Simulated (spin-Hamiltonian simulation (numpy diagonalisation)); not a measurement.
# An O⁻ hole: resonance fields against angle

Each point is a computed resonance of a hole on one oxygen ion (O⁻) at 9.4 GHz for one direction of the field in the zy plane. Spin S = 1/2; g⊥ = 2.0404 and g∥ = 2.0012. Nuclei are left out.

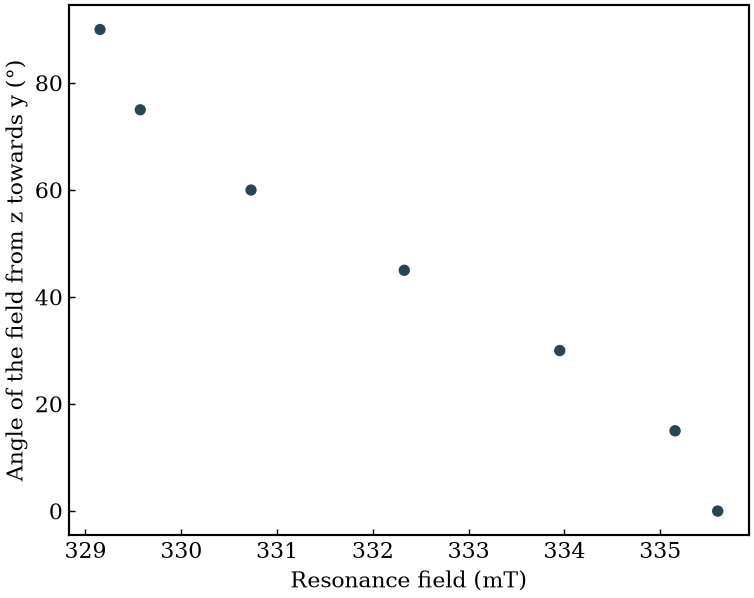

A spin 1/2 has one line at each angle. It sits at 335.6 mT with the field along z and at 329.2 mT along y, which gives g = 2.001 and 2.040 by hν = g μ_B B. In between g follows g² = gz² cos²θ + gy² sin²θ.
